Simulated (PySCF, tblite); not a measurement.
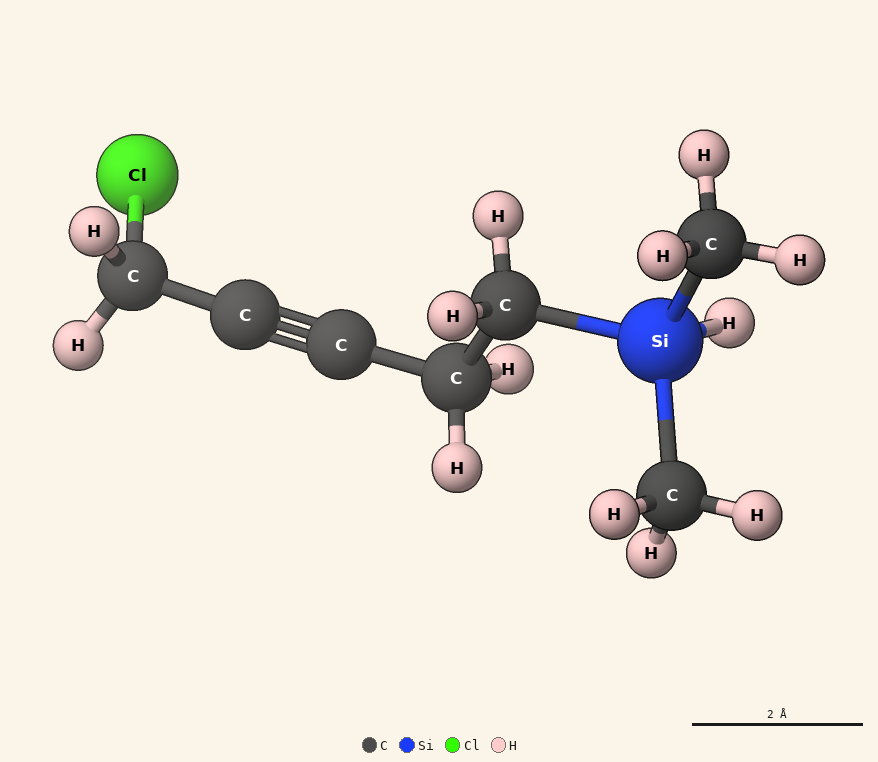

Ball-and-stick drawing of a structure.

Computed geometry: GFN2-xTB optimisation. A GFN2-xTB frequency run at this geometry shows a minimum.

> Which formula does it have?

C7H13ClSi, 22 atoms: 7 carbon, 13 hydrogen, 1 chlorine and 1 silicon.

> Name functional groups in it.

Among them: alkyne, C–Cl bond, Si–H bond.

> How many bonds of each kind are drawn?

12 C–H, 4 C–C, 3 C–Si, 1 C–Cl, 1 Si–H.

The parts below concern this one geometry. Atoms keep their numbers from picture to picture.

## Geometry

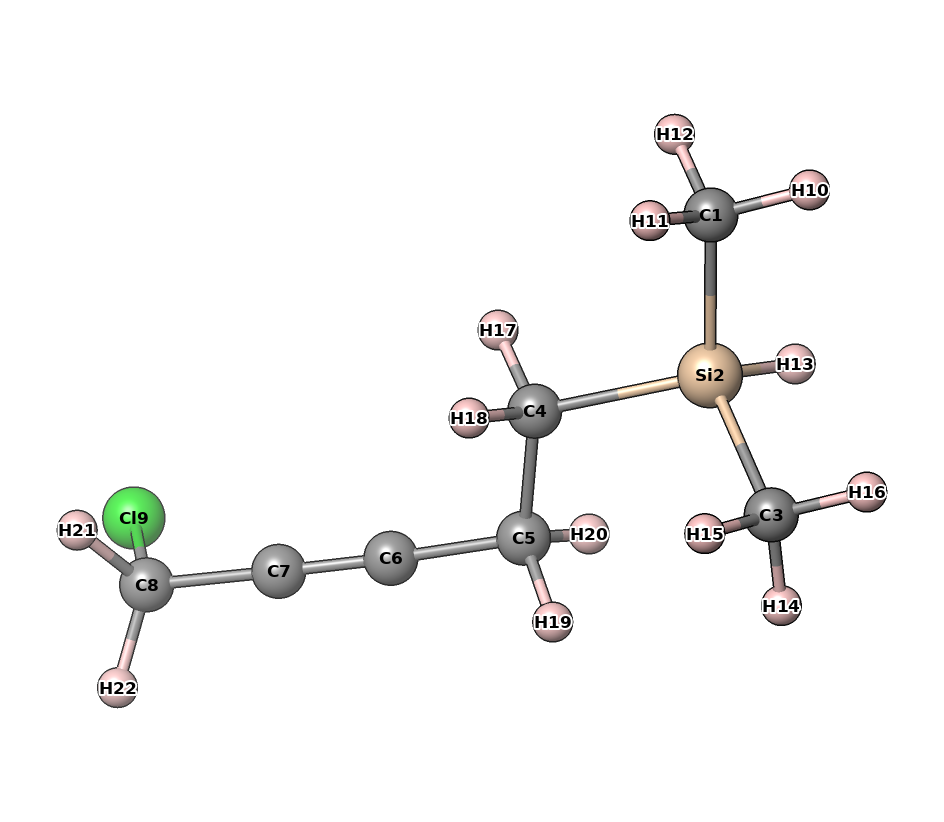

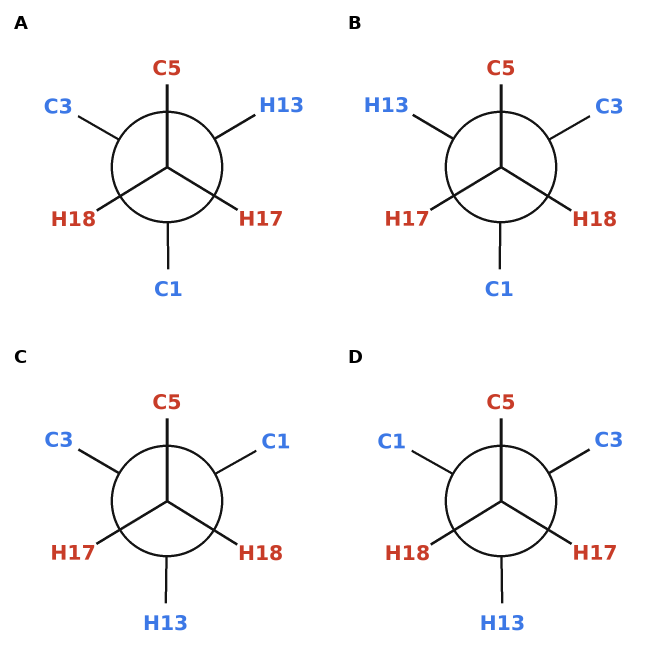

Distant atoms are faded towards the background colour. Bonds that would overlap in a projection are set slightly apart. A GFN2-xTB frequency run at this geometry shows a minimum.

> Which Newman projection shows the view along C4–Si2, with C4 in front?

A. The torsion angle C5–C4–Si2–C1 is 179°, antiperiplanar (anti).

## Electronic properties

A GFN2-xTB frequency run at this geometry shows a minimum. Properties computed with PBE0/pcSseg-1, gas phase (PySCF 2.14.0).

Predict the main results.

- dipole moment: 2.76 D
- HOMO energy (Kohn–Sham orbital): −7.50 eV
- LUMO energy (Kohn–Sham orbital): −0.11 eV
- HOMO–LUMO gap: 7.39 eV

## NMR shielding

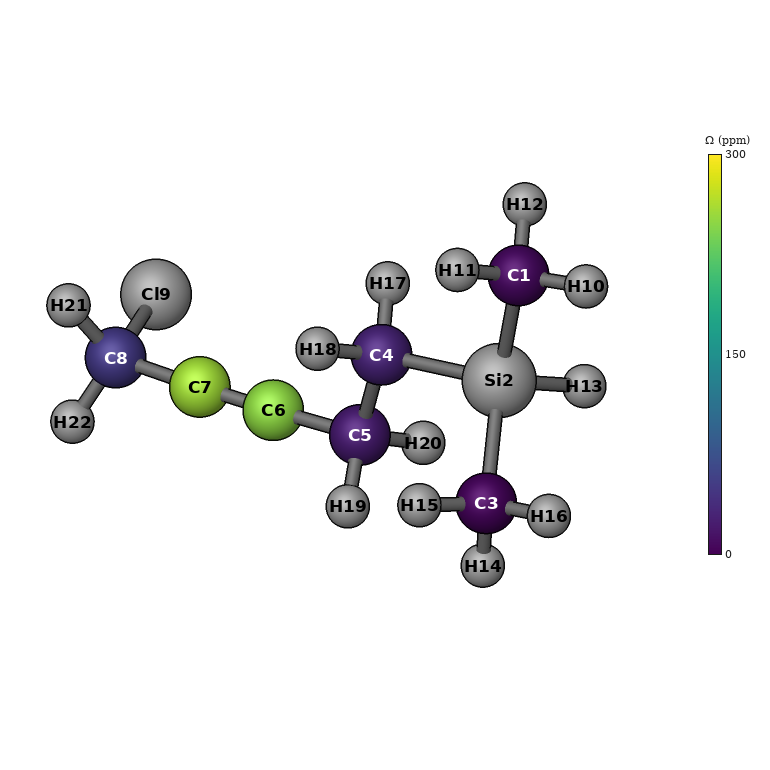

The C atoms are coloured by the span of their shielding tensor. A GFN2-xTB frequency run at this geometry shows a minimum. Properties computed with GIAO PBE0/pcSseg-1 NMR shielding, non-relativistic, gas phase (PySCF 2.14.0). Principal shieldings σ11 ≤ σ22 ≤ σ33, span Ω = σ33 − σ11, skew κ = 3(σiso − σ22)/Ω.

Give the shielding tensors of the C atoms.

```tsv
atom	σ11	σ22	σ33	σiso	Ω	κ
C1	185.6	190.2	194.5	190.1	8.9	−0.04
C3	188.6	192.8	194.0	191.8	5.5	−0.55
C4	153.8	162.7	185.1	167.2	31.3	0.43
C5	158.5	168.4	182.2	169.7	23.7	0.17
C6	0.0	10.8	248.9	86.5	248.9	0.91
C7	13.4	31.8	270.2	105.1	256.8	0.86
C8	125.5	142.7	176.4	148.2	51.0	0.32
```

Shieldings and span in ppm.

## Charges

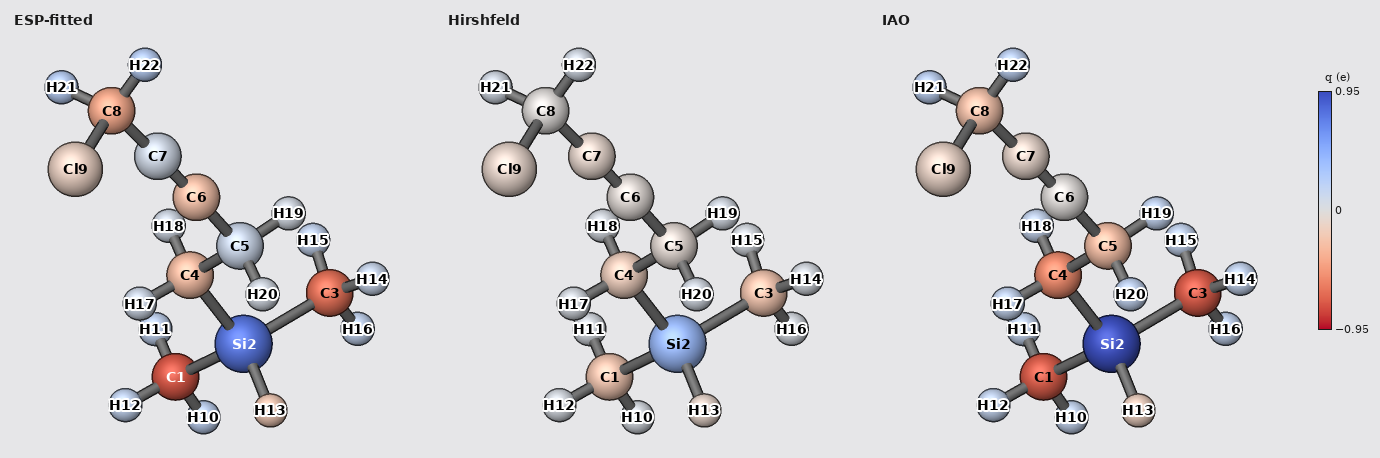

Atomic charges of one calculation by 3 schemes, on one colour scale. A GFN2-xTB frequency run at this geometry shows a minimum. Method: PBE0/pcSseg-1 (PySCF 2.14.0).

> On which atom do the schemes disagree most?

On Si2 (from 0.38 to 0.92 e).

List the charges (e), one line for each set of equivalent atoms.

| atom | ESP-fitted | Hirshfeld | IAO |
| --- | --- | --- | --- |
| C1 | −0.74 | −0.21 | −0.72 |
| Si2 | 0.75 | 0.38 | 0.92 |
| C3 | −0.64 | −0.22 | −0.72 |
| C4 | −0.27 | −0.16 | −0.53 |
| C5 | 0.11 | −0.05 | −0.26 |
| C6 | −0.25 | −0.03 | −0.02 |
| C7 | 0.08 | −0.08 | −0.09 |
| C8 | −0.38 | −0.02 | −0.24 |
| Cl9 | −0.12 | −0.09 | −0.11 |
| H10 | 0.18 | 0.04 | 0.15 |
| H11 | 0.17 | 0.04 | 0.15 |
| H12 | 0.16 | 0.04 | 0.16 |
| H13 | −0.19 | −0.09 | −0.14 |
| H14 | 0.12 | 0.04 | 0.15 |
| H15 | 0.15 | 0.04 | 0.15 |
| H16 | 0.16 | 0.04 | 0.16 |
| H17 | 0.09 | 0.04 | 0.15 |
| H18 | 0.07 | 0.04 | 0.15 |
| H19 | 0.06 | 0.05 | 0.16 |
| H20 | 0.06 | 0.06 | 0.16 |
| H21 | 0.22 | 0.06 | 0.19 |
| H22 | 0.22 | 0.06 | 0.19 |

## Quadrupole coupling

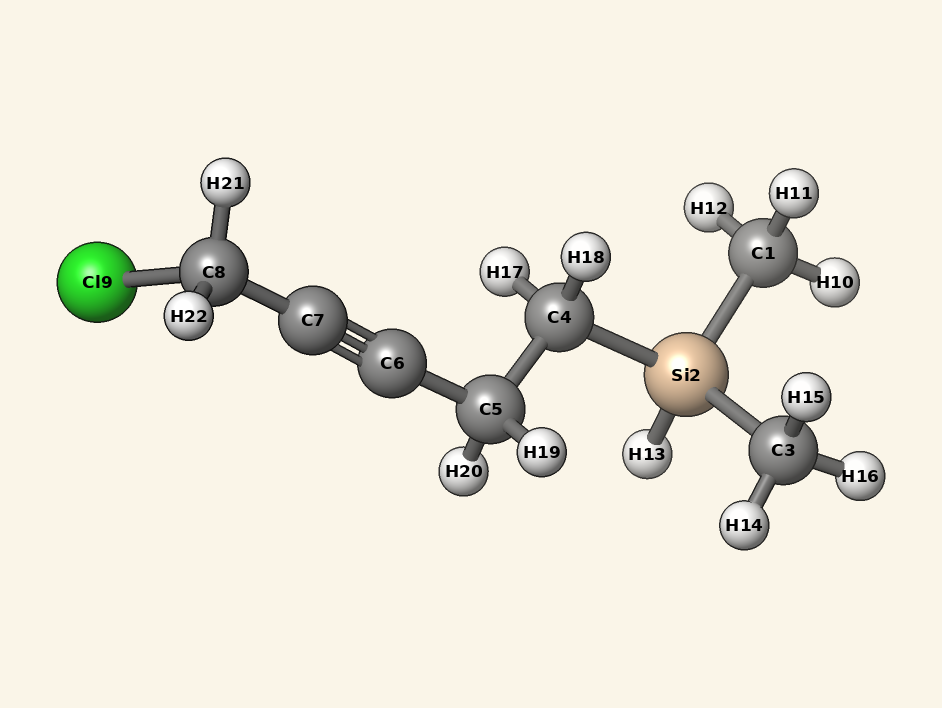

A GFN2-xTB frequency run at this geometry shows a minimum. Electric field gradients from the ground-state density, PBE0/pcSseg-1 (PySCF 2.14.0), non-relativistic apart from any core potentials.

Give the largest field-gradient component, the quadrupole coupling constant and the asymmetry for 35Cl at Cl9 (Q = −81.7 mb).

| atom | V_zz (a.u.) | e²qQ/h (MHz) | η |
| --- | --- | --- | --- |
| Cl9 | 4.179 | −80.2 | 0.01 |

The geometry is semi-empirical. Around Si such bond lengths and angles can be off by a tenth of an ångström or more and by several degrees, and values that hang on the shape move with them.

Wall times with 22 atoms in the input: PBE0/pcSseg-1 NMR shielding in PySCF, 1.8 min, on one thread of Arm Neoverse N1. The hosts were shared with other jobs.
